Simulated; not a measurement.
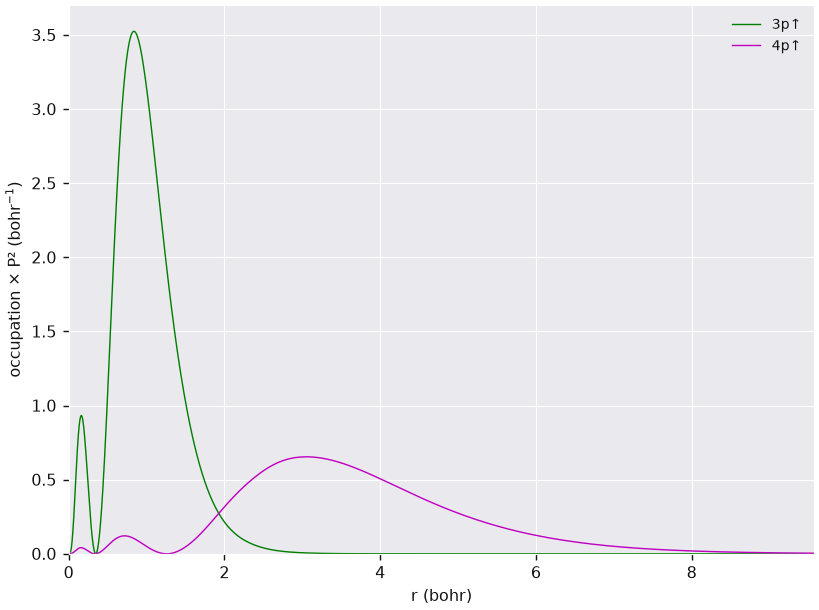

The neutral vanadium atom in the configuration [Ar] 3d2 4s1 4p2 (high spin). The calculation used the in-house radial solver at this level: scalar-relativistic Kohn-Sham, SCAN, spin-polarised, spherical densities, finite nucleus.

```
Z 23
configuration [Ar] 3d2 4s1 4p2
relativity scalar-relativistic
functional scan,scan
spin polarised
nucleus finite rms 3.6002 fm
c 137.035999084
```

Launched within a batch that task.json describes:
```bash
python run_ks.py task.json out
```

The plot shows the radial probability densities P² of 3p up and 4p up, each times its occupation.

> Describe it and give its main numbers.

3p up: outer maximum at 0.839 bohr, ⟨r⟩ = 0.998 bohr, 1 node, eigenvalue −53.9 eV; 4p up: outer maximum at 3.06 bohr, ⟨r⟩ = 3.68 bohr, 2 nodes, eigenvalue −3.74 eV.

Time and hardware: the run behind this needed 0.34 s on one thread of Intel Xeon Platinum 8259CL. The host was shared with other jobs.
